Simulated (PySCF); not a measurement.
The calculation's input:

```
{"job": {"kind": "nmr", "xc": "PBE0", "basis": "pcSseg-1"}, "charge": 0, "multiplicity": 1}
C      1.792612     1.470034    -0.669989
C      1.260191     0.168053    -0.207460
C      1.409622    -1.113660    -0.539155
C      0.412172    -1.617495     0.481418
C     -1.027080    -1.556038     0.019137
C     -1.179938    -0.275243     0.352374
C     -2.250621     0.745191     0.235384
F     -3.384735     0.222242    -0.336241
C      0.234387    -0.121303     0.874662
H      2.517535     1.325057    -1.467272
H      2.273591     1.997110     0.154142
H      0.981500     2.099106    -1.037340
H      1.974873    -1.640593    -1.283820
H      0.710631    -2.393383     1.176401
H     -1.652464    -2.287137    -0.454684
H     -2.541778     1.135179     1.219962
H     -1.929031     1.579497    -0.402440
H      0.389772     0.269700     1.873262
```

Launched as:

```sh
OMP_NUM_THREADS=1 python probes_run.py task.json out
```

Geometry: GFN2-xTB.

Computed with PBE0/pcSseg-1, SCF density, gas phase, non-relativistic (PySCF).

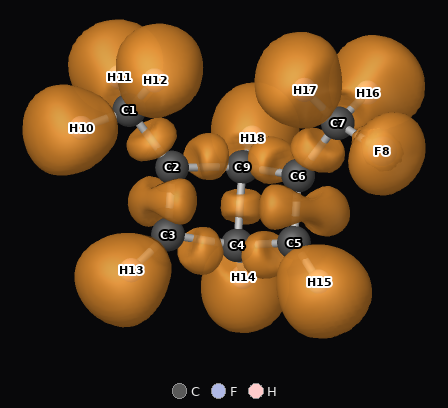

C$_{8}$H$_{9}$F. Isosurface of the electron localisation function at 0.75 (orange), seen at a tilt. Only the valence region is drawn (cores and ρ < 0.01 e/Å³ removed).

**Where are the electrons localised?**

The surface consists of nine regions between bonded C–C atoms (shared pairs), nine regions around hydrogen nuclei and one region on F in which the atom's valence shell and bonds are merged.

Values along some short contacts:
C–C (1.33 Å): the ELF peaks at about 0.90 between the atoms: a short, multiple covalent bond. C–F (1.37 Å): the ELF peaks at about 0.85 between the atoms; a shared but strongly polarised pair.

Time and hardware: the PBE0/pcSseg-1 NMR shielding run behind this (18 atoms in its input) took 64 s of wall time on one thread of Arm Neoverse N1, with a peak memory of 0.87 GiB. The host was shared, so the time is rough.
